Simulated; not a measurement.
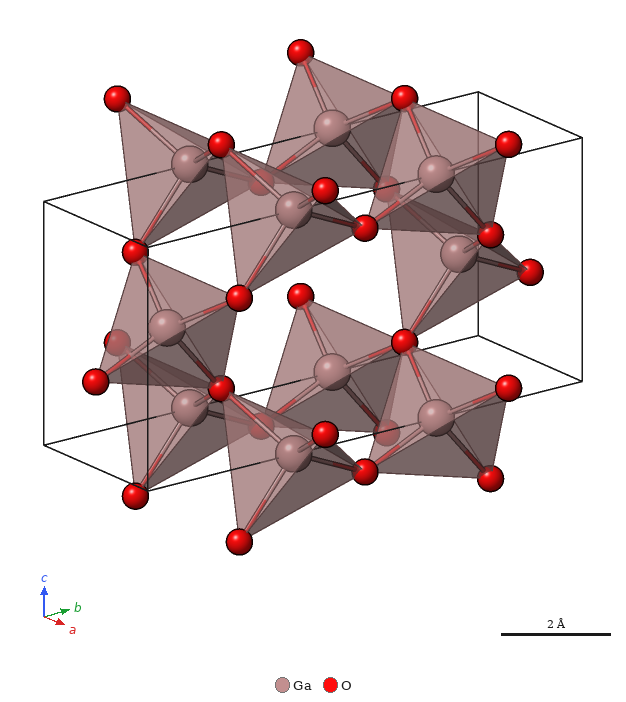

Figure 1. The structure as given in the input (polyhedral view of the cell 2 times as large as that of the calculation, set on its symmetry axes, seen at an oblique angle; polyhedra are completed across the faces of the cell).

## Single-point calculation of Ga2O3

System: Ga2O3 (Imm2, 5 atoms in the cell).
Method: DFT, PBE, plane waves, PAW, no spin polarisation.

The structure was made by a generator, so it may or may not be a known phase.

**Input file**
```yaml
crystal:
  lattice:
    - [-1.5816739, 5.0002557, 2.3738969]
    - [1.5816739, -5.0002557, 2.3738969]
    - [1.5816739, 5.0002557, -2.3738969]
  atoms:
    - { symbol: Ga, position: [0.665758, 0.001803, 0.663955] }
    - { symbol: Ga, position: [0.337848, 0.001803, 0.336045] }
    - { symbol: O, position: [0.907354, 0.696393, 0.210961] }
    - { symbol: O, position: [0.485432, 0.696393, 0.789039] }
    - { symbol: O, position: [0.353607, 0.853607, 0.5] }
basis:
  ecutwfc: 420
kpoints:
  mp_grid: { grid: [10, 10, 10] }
hamiltonian:
  xc: pbe
scf:
  occupations: { method: tetrahedron_uncorrected }
output:
  forces: true
  eigenvalues: true
  stress: true
```

Launch command:
```bash
dft run input.yaml --threads 1 --pin off --max-ram 3072MiB --backend cpu --events-out ev --progress --plain --runs-dir out
```

**The program's output**
```
basis.fft_grid_basis auto: the FFT boxes are laid along the combinations [[1, 1, 0], [0, 1, 1], [0, 0, 1]] of the cell's own vectors, 4.748, 3.163 and 5.757 Å long. The dense box has 32×24×40 points. Along the cell's own vectors, as sized, it would have 40×40×40, 2.08 times as many. Of the 4 symmetry operations that the crystal satisfies within crystal.symmetry.tolerance (time reversal apart; of a slab, those that keep its plane) the dense box along the cell's own vectors carries 4, and the one as laid loses 3 of those. basis.fft_grid_basis: typed keeps the cell's own vectors: state it where this run's energies or levels are differenced outside the engine with another run's, or held beside a run that keeps those vectors.
Engine: dft, x86_64-unknown-linux-gnu
Pseudopotentials: kind: paw
Pseudopotential: Ga, paw, valence charge 13, recommended cutoff 420 eV (normal), Ga.paw
Pseudopotential: O, paw, valence charge 6, recommended cutoff 420 eV (normal), O.paw
Functional definition: PBE
  parameter kappa = 0.804
  parameter beta = 0.06672455060314922
  exchange = pbe_x(kappa = kappa, mu = beta*pi^2/3)
  correlation = pbe_c(beta = beta)
Crystal: 5 atoms, lattice volume = 75.098 Å³
Basis set: ecut = 420 eV, 1479 PW (Γ), FFT grids on a1+a2, a2+a3, a3, exchange–correlation on 64×48×80 points (8 copies of the dense FFT grid, shifted against one another)
Bands: 27, of which v1, the nominal top of the filled ones, is band 22 counted from 1 (21 counted from 0)
Symmetry: 4 space group operations
Space group: Imm2 (ITA 44), of the structure as read, at distance tolerance 4.2e-5 Å
k-points: 171 of 1000 (time reversal used)
Non-local potential: Ga, projectors of the file, l = 0: 2, l = 1: 2, l = 2: 3, l = 3: 1
Non-local potential: O, projectors of the file, l = 0: 2, l = 1: 2, l = 2: 1
PAW form: soft (Blöchl's): semilocal exchange-correlation on the pseudo side does not see the compensation charge
PAW one-centre angular grid: Ga, 590 points (default); XC on 64 Gauss nodes
PAW one-centre angular grid: O, 110 points (default); XC on 64 Gauss nodes
Initial density: superposition of atomic densities (neutral atoms: chi_scale 0, normalization atom), corrected by the library's trained network
Initial wavefunctions: pseudopotential atomic-orbital guess
Functional: x = pbe(κ = 0.804, μ = 0.2195149727645171), c = pbe(β = 0.06672455060314922)
SCF iter   1: F=—  HF=-9269.681432 eV  |F-HF|=—  |Δ(HF+E_count)|=         —  Δρ=1.81e-3  dr2=2.12e-3  ethr=1.77e-3  ⟨swp⟩=6.0  Hψ=19151  notcnv=0
preconditioner: auto → Resta (q_TF=auto, 2.496 Å⁻¹)  ε∞=3.9  [insulator: Δε(μ)=1.649 eV  Ē_g=16.751 eV  n_scr=18 (ndim 8)  ℏωp=28.4 eV  f_vac=0.223  ε∞_Penn≈3.9]
SCF iter   2: F=—  HF=-9269.682432 eV  |F-HF|=—  |Δ(HF+E_count)|=   1.00e-3  Δρ=9.30e-4  dr2=4.20e-4  ethr=4.82e-6  ⟨swp⟩=2.1  Hψ=10453  notcnv=0  defer=171
SCF iter   3: F=—  HF=-9269.682692 eV  |F-HF|=—  |Δ(HF+E_count)|=   2.60e-4  Δρ=4.45e-4  dr2=1.79e-4  ethr=9.54e-7  ⟨swp⟩=2.5  Hψ=7500  notcnv=0  defer=171
SCF iter   4: F=—  HF=-9269.682828 eV  |F-HF|=—  |Δ(HF+E_count)|=   1.36e-4  Δρ=1.29e-4  dr2=1.96e-5  ethr=4.07e-7  ⟨swp⟩=3.0  Hψ=7100  notcnv=0  defer=171
SCF iter   5: F=—  HF=-9269.682861 eV  |F-HF|=—  |Δ(HF+E_count)|=   3.36e-5  Δρ=8.13e-5  dr2=5.19e-6  ethr=4.45e-8  ⟨swp⟩=3.0  Hψ=8949  notcnv=0  defer=171
SCF iter   6: F=—  HF=-9269.682864 eV  |F-HF|=—  |Δ(HF+E_count)|=   2.87e-6  Δρ=2.43e-5  dr2=4.77e-7  ethr=1.18e-8  ⟨swp⟩=3.1  Hψ=8963  notcnv=0  defer=171
SCF iter   7: F=-9269.682865 eV  HF=-9269.682865 eV  |F-HF|=5.38e-8  |Δ(HF+E_count)|=   1.80e-7  Δρ=1.05e-5  dr2=6.99e-8  ethr=2.27e-10  ⟨swp⟩=6.6  Hψ=19723  notcnv=0
SCF 1 converged in 7 iterations: F = -9269.682865 eV  dr2 = 6.99e-8
  greatest PAW one-centre occupation: 0.996 electrons in one spin orbital (limit 2), on the Ga atom at site 1 (counted from 0), in its partial waves of l = 2
```

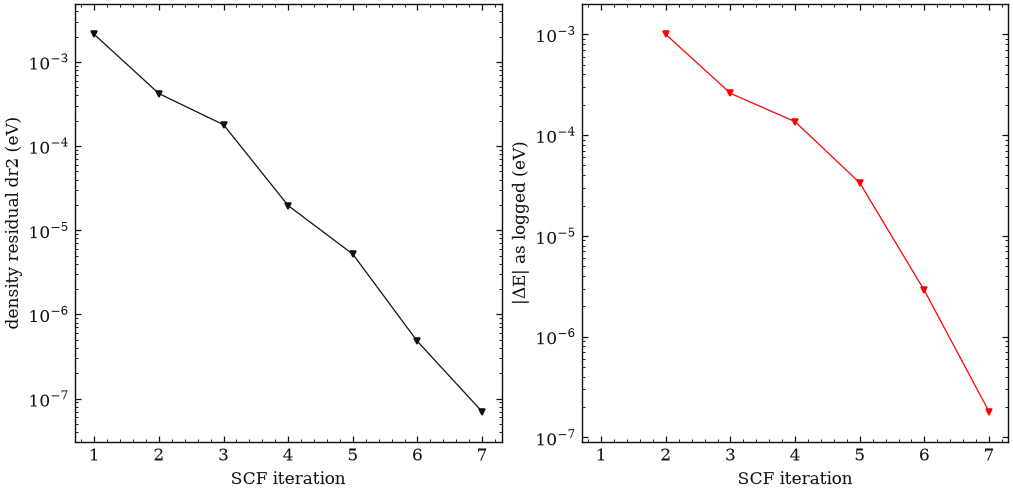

Figure 2. Convergence of the self-consistent field: density residual dr2 and size of the energy change against the SCF iteration. The residual falls at every step.

```
SCF converged after 7 iterations
Free energy (F): -9269.682865 eV
Harris-Foulkes:  -9269.682865 eV  (|F-HF|=5.38e-8)
Internal energy: -9269.682865 eV  (E = F + TS)
E sigma→0 (E₀):  -9269.682865 eV
Fermi energy:    4.117885 eV
--- Per-component energies (eV) ---
  E_band       = -245.969706
  E_kinetic    = 754.469919
  E_local      = -6096.772868  (includes V_loc(G=0)·N_el)
  E_nonlocal   = 1008.621948
  E_hartree    = 2718.634461
  E_xc         = -354.601871
  E_vxc        = -392.559026  (∫ρ·V_xc dr)
  E_paw        = -4468.400192  (= ΣΔE_a)
  E_vpaw       = -957.019731  (= ΣTr[D̂ρ^β])
  E_aug_tail   = 0.007160  (compensation charges beyond the density's cutoff)
  E_ewald      = -2831.641421
  E_smearing   = -0.000000  (= −TS)
  E_closure    = -0.000000  (closes the sum)
  Σ components = -9269.682865   (vs F -9269.682865, Δ=0.00e0)
--- Forces (eV/Å), atoms counted from 1 ---
  atom   1  Ga     0.00000000     0.00220087    -0.00091021
  atom   2  Ga    -0.00000000    -0.00220087    -0.00091021
  atom   3  O      0.00000000     0.00173069     0.00155281
  atom   4  O      0.00000000    -0.00173069     0.00155281
  atom   5  O      0.00000000     0.00000000    -0.00137492
  max |Σ_I F_I| component: 8.97e-5 eV/Å
--- Stress (GPa, compression-positive) ---
        0.017272       0.000000      -0.000000
        0.000000       0.005614       0.000000
       -0.000000       0.000000       0.012609
  P = ⅓ Tr σ = 0.0118 GPa (0.118 kbar)
--- Band table (eV; the first three rows and the last of 171) ---
  k-point 0: bands = ["-14.7150", "-13.9992", "-13.0891", "-9.4468", "-9.4341", "-9.3811", "-9.2558", "-9.1628", "-9.1068", "-9.0589", "-9.0552", "-8.4570", "-8.3051", "-3.2354", "0.3346", "0.3967", "0.6257", "1.7420", "2.6557", "2.7851", "3.0411", "4.0257", "5.7369", "9.4732", "11.4019", "12.7504", "12.9676"]
  k-point 1: bands = ["-14.6694", "-13.9911", "-13.0797", "-9.4345", "-9.4299", "-9.3493", "-9.2546", "-9.1639", "-9.1065", "-9.0653", "-9.0565", "-8.4417", "-8.3063", "-3.1594", "0.3312", "0.4020", "0.4237", "1.2671", "2.5933", "2.7450", "3.1168", "3.8057", "6.2250", "9.8774", "11.4593", "12.6622", "13.2924"]
  k-point 2: bands = ["-14.5448", "-13.9736", "-13.0551", "-9.4014", "-9.3937", "-9.2847", "-9.2467", "-9.1678", "-9.1078", "-9.0712", "-9.0591", "-8.4137", "-8.3110", "-2.9622", "-0.2534", "0.2191", "0.4739", "0.6161", "2.4350", "2.6064", "3.1422", "3.4599", "7.2396", "10.7417", "11.6062", "12.5190", "13.6263"]
  k-point 170: bands = ["-14.6491", "-14.0191", "-13.1322", "-9.4257", "-9.3714", "-9.2776", "-9.2547", "-9.2345", "-9.0795", "-9.0394", "-9.0197", "-8.7600", "-8.4805", "-2.0077", "-0.2620", "0.5118", "0.9015", "1.1549", "1.8282", "2.7577", "2.8366", "4.1179", "7.3327", "8.9468", "10.4608", "12.5810", "14.1748"]
```

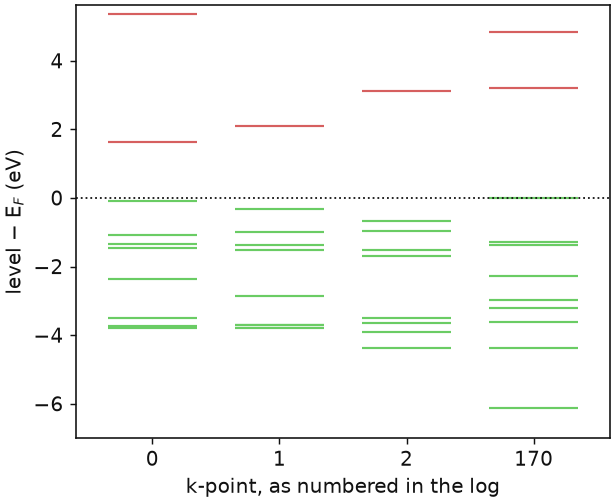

Figure 3. Kohn–Sham levels near the Fermi level (dotted) at the few k-points that the log prints; levels within 0.02 eV of each other stand side by side. Among these points the highest filled and lowest empty levels are 1.62 eV apart, which is the gap on the mesh.

**Key numbers**

| quantity | value |
| --- | --- |
| outcome | converged |
| space group (tolerance 0.01 Å) | Imm2 (44) |
| electrons treated | 44 |
| free energy | −9269.6829 eV |
| Fermi energy | 4.118 eV |
| gap on the k-point mesh | 1.62 eV |
| pressure | 0.01 GPa |
| largest force (length of the vector) | 0.002 eV/Å |
| hardware | 1 thread of Intel Xeon @ 2.50GHz (Skylake/Cascade Lake), 128 GiB of memory available, shared host |
| wall time | 38 s |
| peak memory | 0.56 GiB |

**Remarks**

Settings chosen away from the usual ones: scf.occupations.width removed; scf.occupations.method set to tetrahedron_uncorrected (from gaussian).
